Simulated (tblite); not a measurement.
## C$_{4}$H$_{11}$NO$_{3}$Si: geometry relaxation (part 1 of 3)

System: C$_{4}$H$_{11}$NO$_{3}$Si.
Method: GFN2-xTB geometry optimisation, gas phase (tblite 0.8.0).

It belongs to a series of runs on one base structure; here: constitutional isomer.

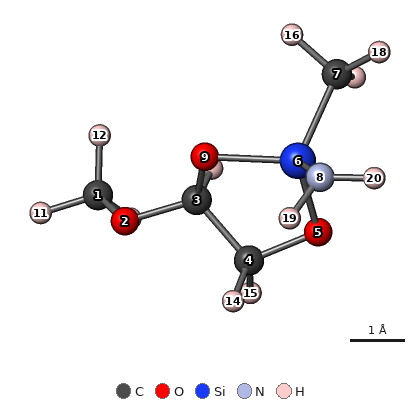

*The structure as given in the input (ball-and-stick view, seen at a tilt; atoms are numbered from 1 in the order of the input).*

Bond lengths as drawn: C–C 1.49 Å, C–H 1.11 to 1.13 Å, C–O 1.39 to 1.41 Å, C–Si 1.86 Å, H–N 1.03 Å, N–Si 1.76 Å and O–Si 1.72 to 1.74 Å.

**The input**
```
{"job": {"kind": "relax", "xc": "GFN2-xTB", "basis": "xTB"}, "charge": 0, "multiplicity": 1}
C      3.143000    -0.058100     0.134500
O      2.104700    -0.588100    -0.664500
C      0.939500    -0.321200     0.036500
C      0.143000    -1.528200     0.387800
O     -1.085900    -1.124900     0.919500
Si    -1.430900     0.222300    -0.100000
C     -1.845000     1.754200     0.873500
N     -2.646200    -0.125500    -1.319500
O      0.143400     0.458000    -0.808500
H      3.114200    -0.543700     1.135100
H      4.082200    -0.288100    -0.412800
H      3.048400     1.040800     0.236400
H      1.143600     0.236200     0.994400
H      0.041300    -2.252300    -0.455000
H      0.679700    -2.126400     1.188200
H     -1.192400     2.560400     0.484700
H     -1.550500     1.671700     1.954600
H     -2.894300     2.088000     0.746100
H     -2.334900    -0.829900    -2.003900
H     -3.608200    -0.234400    -0.968800
```

The first line tells a small driver script what to run in tblite; the rest is the geometry in Å.

Hardware: 1 CPU thread, shared host.

Run as:
```bash
OMP_NUM_THREADS=1 python <driver script> task.json out
```

**Output**
```
step      E/eV     max force
  0    -845.94886    3.149
  1    -846.33465    1.778
  2    -846.48516    0.738
  3    -846.52730    0.515
  4    -846.55088    0.378
  5    -846.56672    0.321
  6    -846.58682    0.387
  7    -846.59943    0.292
  8    -846.60946    0.218
  9    -846.61853    0.249
 10    -846.62849    0.261
 11    -846.63751    0.253
 12    -846.64370    0.158
 13    -846.64789    0.167
 14    -846.65250    0.173
 15    -846.65884    0.261
 16    -846.66647    0.256
 17    -846.67456    0.200
 18    -846.68357    0.228
 19    -846.69488    0.227
 20    -846.70916    0.280
 21    -846.72351    0.235
 22    -846.73492    0.252
 23    -846.74512    0.276
 24    -846.75576    0.246
 25    -846.76569    0.250
 26    -846.77398    0.202
 27    -846.78068    0.194
 28    -846.78690    0.193
 29    -846.79299    0.226
 30    -846.80108    0.257
 31    -846.80991    0.239
 32    -846.81542    0.257
 33    -846.82056    0.261
 34    -846.82864    0.269
 35    -846.83854    0.301
 36    -846.84933    0.201
 37    -846.85668    0.434
 38    -846.86198    0.389
 39    -846.87086    0.208
 40    -846.87869    0.253
 41    -846.88440    0.244
 42    -846.89012    0.196
 43    -846.89510    0.155
 44    -846.90026    0.166
 45    -846.90673    0.350
 46    -846.90837    0.462
 47    -846.91925    0.176
 48    -846.92758    0.249
 49    -846.94502    0.283
 50    -846.95361    0.289
 51    -846.97253    0.230
 52    -846.97864    0.227
 53    -846.98327    0.256
 54    -846.98874    0.184
 55    -846.99329    0.145
 56    -846.99713    0.174
 57    -847.00163    0.148
 58    -847.00633    0.142
 59    -847.01014    0.127
 60    -847.01216    0.123
 61    -847.01366    0.109
 62    -847.01522    0.101
 63    -847.01687    0.083
 64    -847.01828    0.072
 65    -847.01964    0.106
 66    -847.02125    0.124
 67    -847.02363    0.120
 68    -847.02603    0.088
 69    -847.02782    0.093
 70    -847.02933    0.087
 71    -847.03087    0.081
 72    -847.03287    0.093
 73    -847.03555    0.103
 74    -847.03803    0.104
 75    -847.04020    0.103
 76    -847.04260    0.091
 77    -847.04578    0.104
 78    -847.04931    0.120
 79    -847.05229    0.116
 80    -847.05444    0.120
 81    -847.05593    0.087
 82    -847.05712    0.079
 83    -847.05840    0.072
 84    -847.05923    0.094
 85    -847.06003    0.061
 86    -847.06092    0.060
 87    -847.06145    0.051
 88    -847.06207    0.056
 89    -847.06246    0.052
 90    -847.06291    0.059
 91    -847.06348    0.062
 92    -847.06406    0.053
 93    -847.06457    0.045
 94    -847.06508    0.045
 95    -847.06559    0.044
 96    -847.06608    0.049
 97    -847.06654    0.062
 98    -847.06700    0.062
 99    -847.06749    0.048
100    -847.06795    0.040
101    -847.06831    0.034
102    -847.06855    0.047
103    -847.06878    0.034
104    -847.06905    0.041
105    -847.06952    0.049
106    -847.06983    0.049
107    -847.07024    0.048
108    -847.07069    0.056
109    -847.07132    0.056
110    -847.07208    0.061
111    -847.07296    0.070
112    -847.07383    0.078
113    -847.07309    0.271
114    -847.07501    0.068
115    -847.07545    0.053
116    -847.07636    0.057
117    -847.07670    0.050
118    -847.07727    0.048
119    -847.07757    0.072
120    -847.07777    0.033
121    -847.07794    0.030
122    -847.07819    0.035
123    -847.07828    0.026
124    -847.07839    0.022
125    -847.07854    0.021
126    -847.07869    0.023
127    -847.07882    0.018
128    -847.07887    0.014
129    -847.07890    0.013
130    -847.07892    0.013
131    -847.07896    0.014
132    -847.07900    0.015
133    -847.07904    0.016
134    -847.07908    0.012
135    -847.07911    0.013
136    -847.07914    0.015
137    -847.07917    0.013
138    -847.07920    0.011
139    -847.07923    0.009
```

**Trajectory as extended XYZ (Å, eV, eV/Å), 24 of the 140 frames kept, from step=0 to step=139**
```
20
Properties=species:S:1:pos:R:3:forces:R:3 step=0 energy=-845.94886
C     3.1430   -0.0581    0.1345    1.1970  -0.2410  -0.5980
O     2.1047   -0.5881   -0.6645    0.4060   0.3010   1.3120
C     0.9395   -0.3212    0.0365   -0.2460   0.6730  -1.0000
C     0.1430   -1.5282    0.3878    0.5450  -2.6490   1.6130
O    -1.0859   -1.1249    0.9195    0.2540   1.3300  -1.6870
Si   -1.4309    0.2223   -0.1000    0.0690  -0.5880  -0.8010
C    -1.8450    1.7542    0.8735    0.2980   1.1690   0.8400
N    -2.6462   -0.1255   -1.3195    0.6620  -0.2050   0.5010
O     0.1434    0.4580   -0.8085   -2.3400  -0.4610   1.4000
H     3.1142   -0.5437    1.1351    0.3670   0.2910  -0.5010
H     4.0822   -0.2881   -0.4128   -0.4060   0.0920   0.5090
H     3.0484    1.0408    0.2364    0.0630  -0.4220  -0.0060
H     1.1436    0.2362    0.9944   -0.2300  -0.2660  -0.6720
H     0.0413   -2.2523   -0.4550   -0.1220   0.7550   0.1670
H     0.6797   -2.1264    1.1882   -0.3830   0.5270  -0.5160
H    -1.1924    2.5604    0.4847   -0.5260  -0.2990   0.1280
H    -1.5505    1.6717    1.9546   -0.7020   0.0140  -0.9610
H    -2.8943    2.0880    0.7461    0.8480  -0.3670   0.3310
H    -2.3349   -0.8299   -2.0039   -0.7260   0.4750   0.4980
H    -3.6082   -0.2344   -0.9688    0.9710  -0.1290  -0.5580
20
Properties=species:S:1:pos:R:3:forces:R:3 step=6 energy=-846.58682
C     3.1923   -0.0567    0.1221    0.1580  -0.0160  -0.0430
O     2.1156   -0.5730   -0.6323    0.1380   0.0330   0.1320
C     0.9169   -0.3338    0.0147    0.0400   0.1430  -0.0630
C     0.1603   -1.5841    0.4235   -0.0980  -0.2690   0.1580
O    -1.0839   -1.1036    0.8425   -0.0830  -0.1030   0.1070
Si   -1.4632    0.2254   -0.0848    0.1550  -0.2560  -0.2460
C    -1.8288    1.7873    0.8848   -0.0870   0.1160   0.1520
N    -2.6119   -0.1182   -1.3147   -0.0760   0.0030  -0.0640
O     0.0325    0.4088   -0.7591   -0.0150  -0.0730  -0.1290
H     3.2009   -0.5194    1.1191    0.1570   0.0360  -0.0850
H     4.1145   -0.2991   -0.4043   -0.0970   0.0230  -0.0340
H     3.0871    1.0289    0.2376    0.1610  -0.0490  -0.0510
H     1.1029    0.2293    0.9402    0.0050   0.1060   0.1240
H     0.0358   -2.2248   -0.4558    0.0820  -0.0750   0.0750
H     0.6646   -2.1305    1.2309   -0.1890   0.1020  -0.1260
H    -1.2149    2.5889    0.4828   -0.0920   0.0030   0.1020
H    -1.6110    1.6710    1.9406    0.0060   0.0710   0.0390
H    -2.8642    2.0725    0.7859   -0.1200   0.0650   0.0010
H    -2.3890   -0.8202   -2.0049    0.0410   0.0550  -0.0050
H    -3.5616   -0.2380   -1.0105   -0.0850   0.0850  -0.0440
20
Properties=species:S:1:pos:R:3:forces:R:3 step=12 energy=-846.64370
C     3.2443   -0.0520    0.1152   -0.0490  -0.0290  -0.0440
O     2.1335   -0.5703   -0.5888   -0.0420  -0.0940  -0.0570
C     0.9145   -0.3358    0.0309    0.0170  -0.0300   0.0290
C     0.1463   -1.5988    0.4426    0.0670   0.0210   0.0590
O    -1.1140   -1.1288    0.8276    0.0140   0.0110  -0.0580
Si   -1.4739    0.2079   -0.1016    0.0080   0.1220   0.0510
C    -1.8583    1.7789    0.8996   -0.0110   0.0270   0.0100
N    -2.6259   -0.1042   -1.3365    0.0010   0.0500  -0.0120
O     0.0209    0.3494   -0.7937    0.0810   0.1020   0.0900
H     3.3133   -0.5053    1.1086    0.0360  -0.0040   0.0620
H     4.1337   -0.3090   -0.4539   -0.0400  -0.0350  -0.1070
H     3.1783    1.0339    0.2188    0.0030   0.0590  -0.0130
H     1.0759    0.2624    0.9443   -0.0320  -0.0060   0.0070
H     0.0636   -2.2592   -0.4285    0.0190   0.0360   0.0550
H     0.6154   -2.1340    1.2646    0.0330   0.0020   0.1260
H    -1.2612    2.6037    0.5220    0.0250  -0.0430  -0.0780
H    -1.6360    1.6925    1.9592   -0.0360  -0.1430  -0.0160
H    -2.8939    2.0812    0.8043   -0.0410  -0.1350  -0.0250
H    -2.3977   -0.8032   -2.0269   -0.0150   0.0280  -0.0310
H    -3.5839   -0.1986   -1.0497   -0.0390   0.0620  -0.0480
20
Properties=species:S:1:pos:R:3:forces:R:3 step=18 energy=-846.68357
C     3.2742   -0.0614    0.0878   -0.0120  -0.0100  -0.0460
O     2.1355   -0.6073   -0.5454   -0.0920   0.0340   0.0250
C     0.9255   -0.3365    0.0708   -0.0550   0.0200   0.0980
C     0.1506   -1.5962    0.4944   -0.0280   0.1370  -0.0780
O    -1.1339   -1.1323    0.7935   -0.0200  -0.0170   0.0470
Si   -1.4667    0.2196   -0.1237   -0.0830  -0.0570   0.0910
C    -1.8932    1.7592    0.9050    0.0200  -0.1970  -0.1140
N    -2.6328   -0.0614   -1.3549    0.0910   0.0360  -0.0650
O     0.0518    0.3684   -0.7650   -0.0560  -0.0790   0.0460
H     3.4117   -0.4859    1.0903    0.0180  -0.0360  -0.0750
H     4.1040   -0.3365   -0.5557    0.1320  -0.0350   0.0340
H     3.2371    1.0294    0.1770   -0.1430  -0.0100  -0.0860
H     1.0679    0.2809    0.9717    0.1810  -0.0490   0.0880
H     0.1131   -2.2783   -0.3610    0.0370  -0.0350   0.0190
H     0.5866   -2.1096    1.3543   -0.0290   0.1480  -0.0010
H    -1.3000    2.5876    0.5239   -0.1470   0.0080   0.1250
H    -1.6735    1.6268    1.9620   -0.0410   0.0500  -0.1000
H    -2.9441    2.0084    0.8002    0.1210   0.0200   0.0320
H    -2.4105   -0.7533   -2.0526   -0.0270  -0.0100  -0.0760
H    -3.6086   -0.1107   -1.1145    0.1330   0.0830   0.0340
20
Properties=species:S:1:pos:R:3:forces:R:3 step=24 energy=-846.75576
C     3.3087   -0.0918   -0.0027    0.0500   0.0120  -0.0040
O     2.1114   -0.6831   -0.4697    0.1040   0.0170   0.0250
C     0.9399   -0.3188    0.1790    0.0680  -0.0250  -0.0800
C     0.1469   -1.5601    0.5969   -0.0510  -0.1280   0.1340
O    -1.1798   -1.1639    0.7542   -0.0300  -0.0410  -0.0370
Si   -1.4685    0.1937   -0.1510    0.1030  -0.0630  -0.1310
C    -1.9642    1.6704    0.8925   -0.1220   0.0970   0.1370
N    -2.5883    0.0357   -1.4412    0.0660  -0.0590  -0.0360
O     0.0886    0.4018   -0.6588    0.0670   0.0610  -0.0100
H     3.5851   -0.4684    0.9959   -0.1500   0.0570  -0.1340
H     4.0795   -0.3985   -0.7131   -0.0920   0.0960   0.0550
H     3.2448    1.0037    0.0337   -0.0190  -0.1520  -0.0640
H     1.1570    0.2863    1.0795    0.0080  -0.0080  -0.1350
H     0.2269   -2.3029   -0.2039    0.0250  -0.0090   0.0440
H     0.5247   -1.9704    1.5312    0.0020  -0.1060   0.0860
H    -1.4338    2.5567    0.5724    0.0460   0.0800  -0.0040
H    -1.7538    1.4999    1.9381    0.0190   0.0680   0.2030
H    -3.0180    1.8658    0.7923   -0.2290   0.0860   0.0260
H    -2.4470   -0.6627   -2.1525    0.0180  -0.0120  -0.0350
H    -3.5652    0.1172   -1.2146    0.1160   0.0280  -0.0400
20
Properties=species:S:1:pos:R:3:forces:R:3 step=30 energy=-846.80108
C     3.3236   -0.1163   -0.0809   -0.1200   0.0280  -0.0490
O     2.1104   -0.7514   -0.4229   -0.0950  -0.1590  -0.1780
C     0.9656   -0.3295    0.2405    0.0460  -0.0150  -0.0150
C     0.1438   -1.5580    0.6919    0.1150   0.0700  -0.0660
O    -1.2000   -1.1943    0.7032    0.0570   0.0320  -0.0330
Si   -1.4473    0.1920   -0.1737   -0.0370   0.0830   0.1280
C    -2.0497    1.6242    0.9162    0.0180   0.0400   0.0400
N    -2.5155    0.0854   -1.5116    0.0290   0.0130   0.0250
O     0.1350    0.4319   -0.5832   -0.0450  -0.1040   0.0230
H     3.6554   -0.4410    0.9070    0.0690  -0.0100   0.1390
H     4.0520   -0.4180   -0.8280    0.0070  -0.0890  -0.0440
H     3.2334    0.9671   -0.0949   -0.0560   0.2070  -0.0070
H     1.2354    0.2887    1.1110   -0.0020  -0.0060   0.0770
H     0.3183   -2.3405   -0.0542   -0.0480  -0.0710   0.0620
H     0.4605   -1.9065    1.6802   -0.0970   0.0400  -0.0840
H    -1.5458    2.5409    0.6262   -0.0380   0.0050  -0.0140
H    -1.8303    1.4524    1.9665   -0.0570  -0.0040  -0.0150
H    -3.1166    1.7947    0.8181    0.0670  -0.0610   0.0080
H    -2.4563   -0.6062   -2.2399    0.1770  -0.0430   0.0460
H    -3.4772    0.2951   -1.3133    0.0100   0.0430  -0.0430
20
Properties=species:S:1:pos:R:3:forces:R:3 step=36 energy=-846.84933
C     3.2883   -0.1283   -0.1882    0.0330  -0.0520  -0.0360
O     2.0889   -0.8310   -0.4413    0.0190   0.1030   0.1680
C     1.0028   -0.3607    0.2844   -0.1480  -0.0300   0.0300
C     0.1507   -1.5552    0.7667   -0.1530  -0.0880   0.0390
O    -1.1928   -1.2129    0.6463   -0.0810  -0.1330   0.0360
Si   -1.4206    0.2161   -0.1474    0.0280   0.0510   0.0780
C    -2.1272    1.5937    0.9626    0.0190  -0.0740  -0.0760
N    -2.3947    0.1442   -1.5537    0.0160   0.0580   0.0470
O     0.1782    0.4516   -0.4860    0.0140   0.1460  -0.0270
H     3.6767   -0.3774    0.8114   -0.0500   0.0530  -0.1100
H     3.9923   -0.4685   -0.9442    0.0450   0.0880  -0.0030
H     3.1334    0.9533   -0.2565    0.0930  -0.0680  -0.0890
H     1.3538    0.2375    1.1475   -0.0600  -0.1170  -0.0320
H     0.3858   -2.4238    0.1384   -0.0900   0.1000  -0.0200
H     0.3537   -1.8077    1.8091    0.1100   0.0330   0.0350
H    -1.6833    2.5466    0.6783   -0.0870  -0.1050   0.1470
H    -1.9385    1.4101    2.0188    0.0670   0.0890  -0.1160
H    -3.2041    1.6826    0.8452    0.1170  -0.0220  -0.0490
H    -2.3208   -0.5664   -2.2634    0.0430   0.0470   0.1040
H    -3.3278    0.5069   -1.4697    0.0650  -0.0790  -0.1300
20
Properties=species:S:1:pos:R:3:forces:R:3 step=42 energy=-846.89012
C     3.2533   -0.1429   -0.2943    0.0490   0.0010   0.0150
O     2.0603   -0.8947   -0.4212    0.0390   0.1560   0.0250
C     1.0126   -0.3864    0.3388    0.0140   0.0000   0.0880
C     0.1269   -1.5517    0.8449   -0.0200  -0.0310  -0.0130
O    -1.2082   -1.2478    0.6004    0.0460   0.0910   0.0380
Si   -1.3931    0.2309   -0.1165   -0.0420  -0.0250  -0.0660
C    -2.1890    1.5442    0.9888   -0.0110   0.0450   0.0400
N    -2.2797    0.2175   -1.5780   -0.0620   0.0290  -0.0420
O     0.2146    0.4980   -0.3760    0.0260  -0.0650   0.0640
H     3.6957   -0.3086    0.6999   -0.0380   0.0660  -0.0930
H     3.9446   -0.4999   -1.0548   -0.0690  -0.0360  -0.0310
H     3.0694    0.9275   -0.4346    0.0090  -0.0900  -0.0480
H     1.4330    0.1619    1.1990   -0.0510   0.0240   0.0870
H     0.4099   -2.4612    0.3053   -0.0610   0.0240  -0.0160
H     0.2893   -1.7014    1.9192   -0.0730  -0.0280  -0.0940
H    -1.8176    2.5335    0.7514    0.0370   0.0330  -0.0560
H    -2.0050    1.3731    2.0421    0.0130  -0.0380   0.0940
H    -3.2619    1.5587    0.8400   -0.0150  -0.0220   0.0140
H    -2.1861   -0.5138   -2.2593    0.0430  -0.0400  -0.0510
H    -3.1741    0.6739   -1.6370    0.1660  -0.0940   0.0450
20
Properties=species:S:1:pos:R:3:forces:R:3 step=48 energy=-846.92758
C     3.1879   -0.1550   -0.4425   -0.0580   0.0510  -0.0110
O     2.0125   -0.9408   -0.4109   -0.0550   0.0140   0.0520
C     1.0388   -0.4161    0.4347   -0.0290   0.0330   0.0180
C     0.0991   -1.5453    0.9277   -0.0270   0.0720   0.0270
O    -1.2088   -1.2460    0.5655   -0.0110  -0.0150  -0.0160
Si   -1.3581    0.2638   -0.0833    0.1280   0.0440   0.0320
C    -2.2607    1.4986    1.0401    0.0200  -0.0650  -0.0390
N    -2.0898    0.2873   -1.6280    0.1860  -0.1650   0.0150
O     0.2663    0.5518   -0.1878    0.0010   0.0760   0.0070
H     3.6670   -0.1897    0.5419    0.1290   0.0550  -0.0150
H     3.8559   -0.5594   -1.1998   -0.1060  -0.1520   0.0290
H     2.9524    0.8791   -0.6947   -0.0160   0.1150  -0.0260
H     1.5260    0.0629    1.3058    0.0400  -0.0440  -0.0270
H     0.4000   -2.5018    0.4961   -0.0040   0.0330  -0.0970
H     0.1748   -1.5959    2.0158   -0.0770  -0.1420   0.0970
H    -1.9704    2.5197    0.8169   -0.0100  -0.0410  -0.0090
H    -2.0911    1.3247    2.0994    0.0480  -0.0110  -0.0680
H    -3.3254    1.4074    0.8618   -0.0400   0.0690   0.0340
H    -1.9836   -0.4722   -2.2763    0.0490  -0.0300  -0.0440
H    -2.8980    0.8375   -1.8243   -0.1670   0.1010   0.0400
20
Properties=species:S:1:pos:R:3:forces:R:3 step=54 energy=-846.98874
C     3.0697   -0.1455   -0.6068   -0.0710  -0.0570  -0.0200
O     1.9276   -0.9450   -0.3669   -0.0400  -0.0330   0.0410
C     1.0555   -0.4190    0.5796    0.0130  -0.0010   0.0560
C     0.0563   -1.5133    1.0252   -0.0050  -0.1430   0.0120
O    -1.2038   -1.2107    0.5333   -0.0070  -0.0540  -0.0280
Si   -1.2792    0.3178   -0.0611   -0.0690   0.0640   0.0400
C    -2.3230    1.4261    1.0636    0.0060   0.0990  -0.0330
N    -1.8398    0.3350   -1.6768   -0.0940   0.1470  -0.0580
O     0.3339    0.6561    0.0837   -0.0640  -0.0430   0.0620
H     3.6441   -0.0150    0.3175   -0.0020   0.0320   0.0180
H     3.6661   -0.6960   -1.3299    0.0140   0.0300  -0.0500
H     2.7987    0.8367   -1.0057   -0.0320  -0.0560   0.0110
H     1.6329   -0.0695    1.4529    0.0650   0.0960   0.0250
H     0.3552   -2.4865    0.6329    0.1530   0.0030  -0.0230
H     0.0222   -1.5525    2.1207   -0.0050  -0.0310  -0.0600
H    -2.1217    2.4726    0.8666   -0.0290   0.0260   0.0120
H    -2.1287    1.2410    2.1180   -0.0020   0.0120  -0.0960
H    -3.3788    1.2522    0.8843    0.0480   0.0100   0.0070
H    -1.7252   -0.4400   -2.3069    0.0260   0.0250   0.0400
H    -2.5671    0.9660   -1.9660    0.0930  -0.1290   0.0440
20
Properties=species:S:1:pos:R:3:forces:R:3 step=60 energy=-847.01216
C     2.9683   -0.1520   -0.6925    0.0100   0.0510  -0.0070
O     1.8617   -0.9556   -0.3467   -0.0400  -0.0020  -0.0300
C     1.0618   -0.4288    0.6621    0.0160  -0.0040  -0.0170
C     0.0444   -1.5214    1.0598    0.0310  -0.0110   0.0540
O    -1.1858   -1.2122    0.4960    0.0240  -0.0020  -0.0070
Si   -1.2441    0.3486   -0.0275   -0.0170  -0.0310  -0.0530
C    -2.3492    1.4273    1.0649    0.0120  -0.0340   0.0140
N    -1.6758    0.3806   -1.6851    0.0590   0.0180   0.0130
O     0.3498    0.6906    0.2603    0.0220  -0.0120  -0.0130
H     3.5661    0.0846    0.1952    0.0170  -0.0230   0.0360
H     3.5611   -0.7432   -1.3860    0.0070   0.0250  -0.0500
H     2.6555    0.7852   -1.1604   -0.0480  -0.0190  -0.0280
H     1.7096   -0.1255    1.5063   -0.1000  -0.0320   0.0650
H     0.3853   -2.4866    0.6831    0.0300  -0.0160  -0.0310
H    -0.0538   -1.5626    2.1475    0.0100  -0.0200   0.0700
H    -2.2049    2.4871    0.8893    0.0020  -0.0500  -0.0460
H    -2.1368    1.2285    2.1115   -0.0400   0.0760   0.0280
H    -3.3939    1.1918    0.8909    0.0500   0.0460  -0.0250
H    -1.5436   -0.4240   -2.2743    0.0130   0.0230   0.0180
H    -2.3809    0.9983   -2.0362   -0.0550   0.0190   0.0110
```

Timing: the GFN2-xTB geometry optimisation behind this (20 atoms in its input) took 1.2 s of wall time on one thread of Arm Neoverse V1, with a peak memory of 0.18 GiB. The machine was shared with other jobs.
